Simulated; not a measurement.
# Calculations on SiNH₅

### Relaxation

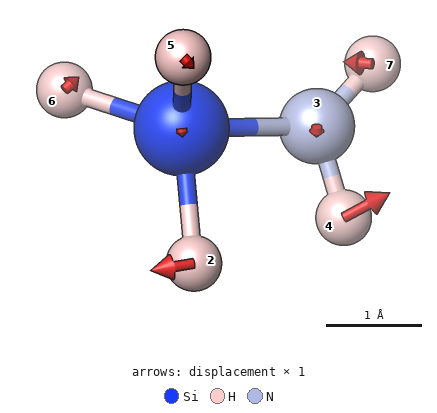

A relaxation of SiNH$_{5}$. The starting structure is drawn; red arrows show the displacements, at their true length. The two geometries are superimposed by the best rigid fit.

A ball-and-stick model, seen at a tilt.

The run was meant to prepare an end point of a later path (reaction) calculation, from a guessed geometry; whether the relaxed structure still is that end point isn't judged here.

The calculation used RHF/def2-TZVP. (no spin polarisation; force threshold 0.03 eV/Å; at most 50 steps)

Describe the change and its energy.

Answer. The largest move after the best rigid fit is that of an H atom, 0.58 Å. Largest moves by element: H 0.58 Å, N 0.14 Å, Si 0.10 Å. Near-neighbour distances that change, for instance: H–Si 1.440 → 1.476 Å, N–Si 1.687 → 1.711 Å, H–N 1.003 → 0.994 Å. Among the angles between lasting bonds that change: Si–N–H 102.4° → 121.4°, H–Si–N 90.2° → 108.4°, Si–N–H 138.9° → 121.5°. The energy falls by 44.6 kJ/mol in 10 geometry steps. Largest force component: 1.2 eV/Å at the start, 0.016 eV/Å at the end. The run took 4.2 s on 2 threads of Intel(R) Xeon(R) 6975P-C (Granite Rapids), on a shared host, peak memory 0.16 GiB.

Limits of the set-up: Hartree-Fock leaves out electron correlation.

### Relaxation

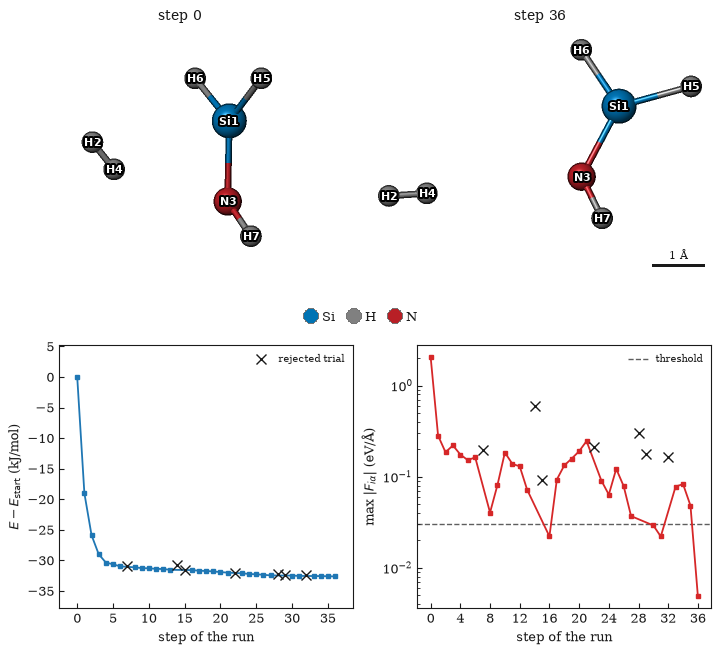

First and last geometry of a relaxation of SiNH5, with the history of the run. The picture is a ball-and-stick view, seen face on.

The run was meant to prepare an end point of a later path (reaction) calculation, from a guessed geometry; whether the relaxed structure still is that end point isn't judged here.

The calculation used RHF/def2-TZVP.

The input:
```yaml
crystal:
  periodic: [false, false, false]
  atoms:
    - { symbol: Si, position_ang: [-0.763435, -0.077936, -0.334423] }
    - { symbol: H, position_ang: [1.089902, -0.634956, 1.592674] }
    - { symbol: "N", position_ang: [0.502931, 0.482144, -1.053083] }
    - { symbol: H, position_ang: [1.271641, -0.348988, 0.990596] }
    - { symbol: H, position_ang: [-1.888471, 0.673315, 0.252421] }
    - { symbol: H, position_ang: [-0.924105, -1.52116, -0.16719] }
    - { symbol: H, position_ang: [0.711536, 1.427782, -1.280994] }
basis:
  gaussian: { orbitals: def2-TZVP }
hamiltonian:
  xc: hf
relax:
  f_tol: 0.03
  max_steps: 50
output:
  orbitals: {}
```

Command:
```bash
dft run input.yaml --threads 2 --pin off --max-ram 3072MiB --backend cpu --events-out ev --progress --plain --runs-dir out
```

Q: What do the curves and the structures tell?

A: It converged. The largest move after the best rigid fit is that of H2, 1.61 Å. By element the largest moves are H 1.61 Å, Si 0.64 Å, N 0.62 Å. Some distances before and after: H2–H4 0.691 → 0.737 Å, Si1–N3 1.560 → 1.566 Å. The energy falls by 32.6 kJ/mol in 29 accepted moves (36 points after the start). Largest force component: 2 eV/Å at the start, 0.0049 eV/Å at the end. The line search rejected the trial steps at points 7, 14, 15, 22, 28, 29, 32 of the run, counted from 0. The forces were under the threshold at step 16 (counted from 0), but the run went on from there. The run took 11 s on 2 threads of Intel(R) Xeon(R) 6975P-C (Granite Rapids), on a shared host, peak memory 0.17 GiB.

Limits of the set-up: the start holds two separate molecules, 2.3 Å apart at their closest, whose relative position is a soft coordinate and is computed without a dispersion correction; Hartree-Fock leaves out electron correlation.

### Path

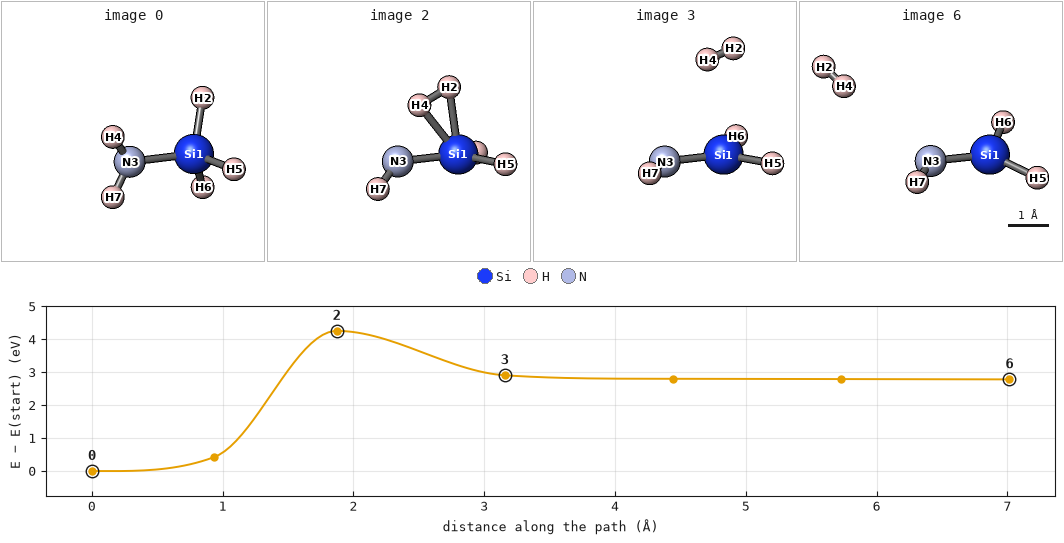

NEB run on SiNH₅. Images are numbered from 0 (start) to 6 (end). Style: ball-and-stick. Shown at a tilt.

Level of theory: RHF/def2-TZVP.

The input:
```yaml
crystal:
  periodic: [false, false, false]
  atoms:
    - { symbol: Si, position_ang: [-0.499755, -0.332993, 0.276967] }
    - { symbol: H, position_ang: [-0.071083, -0.956592, 1.544123] }
    - { symbol: "N", position_ang: [0.860607, 0.412693, -0.44384] }
    - { symbol: H, position_ang: [1.48842, 0.97046, 0.088595] }
    - { symbol: H, position_ang: [-1.623228, 0.581576, 0.590216] }
    - { symbol: H, position_ang: [-1.013655, -1.355637, -0.654872] }
    - { symbol: H, position_ang: [0.858694, 0.680691, -1.401188] }
basis:
  gaussian: { orbitals: def2-TZVP }
hamiltonian:
  xc: hf
neb:
  order_check: false
  images: 5
  f_tol: 0.03
  max_iterations: 60
  final_atoms:
    - { symbol: Si, position_ang: [-1.33579839, -0.02029907, -0.60002897] }
    - { symbol: H, position_ang: [2.68576886, -0.6691166, 1.91828535] }
    - { symbol: "N", position_ang: [0.14523619, 0.48659946, -0.57375056] }
    - { symbol: H, position_ang: [2.20725272, -0.4570626, 1.39991859] }
    - { symbol: H, position_ang: [-2.51352266, 0.62133751, -1.21147666] }
    - { symbol: H, position_ang: [-1.68199085, -1.28754152, 0.04454774] }
    - { symbol: H, position_ang: [0.49305412, 1.32628083, -0.97749449] }
  initial_path:
    images:
      - { positions_ang: [[-0.499755, -0.332993, 0.276967], [-0.071083, -0.956592, 1.544123], [0.860607, 0.412693, -0.44384], [1.48842, 0.97046, 0.088595], [-1.623228, 0.581576, 0.590216], [-1.013655, -1.355637, -0.654872], [0.858694, 0.680691, -1.401188]] }
      - { positions_ang: [[-0.5442869, -0.27844053, 0.17550873], [0.17518494, -0.78786062, 1.46108927], [0.83230744, 0.45713433, -0.47021206], [1.39989725, 0.65418382, 0.27108794], [-1.69843726, 0.5698571, 0.51787834], [-1.04754783, -1.40975167, -0.55186236], [0.88288235, 0.79507557, -1.40348886]] }
      - { positions_ang: [[-0.5888188, -0.22388805, 0.07405045], [0.42145289, -0.61912924, 1.37805554], [0.80400789, 0.50157567, -0.49658412], [1.3113745, 0.33790764, 0.45358089], [-1.77364651, 0.5581382, 0.44554069], [-1.08144067, -1.46386635, -0.44885272], [0.9070707, 0.90946013, -1.40578973]] }
      - { positions_ang: [[-0.63335069, -0.16933558, -0.02740782], [0.66772083, -0.45039786, 1.29502181], [0.77570833, 0.546017, -0.52295618], [1.22285175, 0.02163146, 0.63607383], [-1.84885577, 0.5464193, 0.37320303], [-1.1153335, -1.51798102, -0.34584308], [0.93125906, 1.0238447, -1.40809059]] }
      - { positions_ang: [[-0.86749992, -0.11965674, -0.21828154], [1.34040351, -0.52330411, 1.50277632], [0.56555095, 0.52621116, -0.53988764], [1.55098541, -0.13793323, 0.89068875], [-2.0704114, 0.57139204, -0.15502353], [-1.30421929, -1.44116786, -0.21571281], [0.78519074, 1.12465674, -1.26455856]] }
      - { positions_ang: [[-1.10164916, -0.06997791, -0.40915526], [2.01308619, -0.59621035, 1.71053084], [0.35539357, 0.50640531, -0.5568191], [1.87911907, -0.29749792, 1.14530367], [-2.29196703, 0.59636477, -0.6832501], [-1.49310507, -1.36435469, -0.08558253], [0.63912243, 1.22546879, -1.12102652]] }
      - { positions_ang: [[-1.33579839, -0.02029907, -0.60002897], [2.68576886, -0.6691166, 1.91828535], [0.14523619, 0.48659946, -0.57375056], [2.20725272, -0.4570626, 1.39991859], [-2.51352266, 0.62133751, -1.21147666], [-1.68199085, -1.28754152, 0.04454774], [0.49305412, 1.32628083, -0.97749449]] }
```

Command:
```bash
dft run input.yaml --threads 2 --pin off --max-ram 3072MiB --backend cpu --events-out ev --progress --plain --runs-dir out
```

### What happens along the path, and what is the barrier?

Breaking: N3–H4 (0.99 → 1.53 at the top → 3.01 Å), Si1–H2 (1.48 → 1.75 at the top → 4.79 Å). Forming: H2–H4 (2.87 → 0.92 at the top → 0.74 Å). The energy climbs by 4.26 eV to image 2 and then falls by 1.47 eV, so the end point sits at +2.79 eV. The band is converged. At the top, the vibrational analysis gives one imaginary mode (1672i cm⁻¹), as a transition state must have.

Limits of the set-up: Hartree-Fock leaves out electron correlation.
